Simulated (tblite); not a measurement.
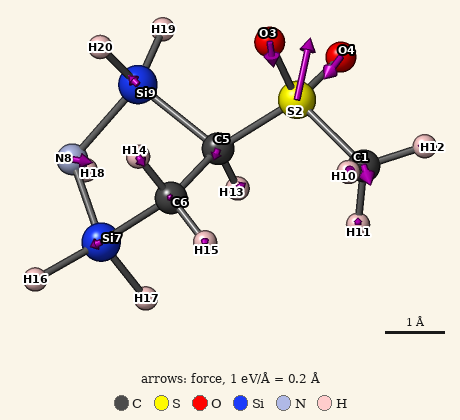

Starting geometry of C3H11NO2SSi2 with the computed forces as purple arrows. Style: ball-and-stick. Shown at a tilt.

Theory: GFN2-xTB geometry optimisation, gas phase in tblite 0.8.0. 

### Is this structure relaxed? If not, where do the atoms go?

It isn't relaxed: the largest force vector, on S2, is 5.63 eV/Å. The final displacements have little in common with the starting forces (cosine between the two patterns 0.17). The energy falls by 32.8 kcal/mol in 136 geometry steps. The atom that moves furthest after the best rigid fit is H18 (1.22 Å). By element the largest moves are H 1.22 Å, O 0.77 Å, C 0.50 Å, Si 0.50 Å, S 0.29 Å, N 0.26 Å. Some distances before and after: S2–O4 1.516 → 1.442 Å, N8–Si9 1.810 → 1.737 Å, C1–S2 1.761 → 1.827 Å, Si7–N8 1.792 → 1.737 Å. Bond angles that change, for instance: Si7–N8–Si9 101.4° → 119.4°, S2–C5–Si9 115.5° → 101.7°, C6–C5–Si9 99.1° → 112.3°. Among other motions, torsion angles change about C5–Si9 by about 40°, C1–S2 by about 35°, C5–C6 by about 35°. Cost: 2.6 s on 1 thread of Intel(R) Xeon(R) Platinum 8259CL CPU @ 2.50GHz (shared host).
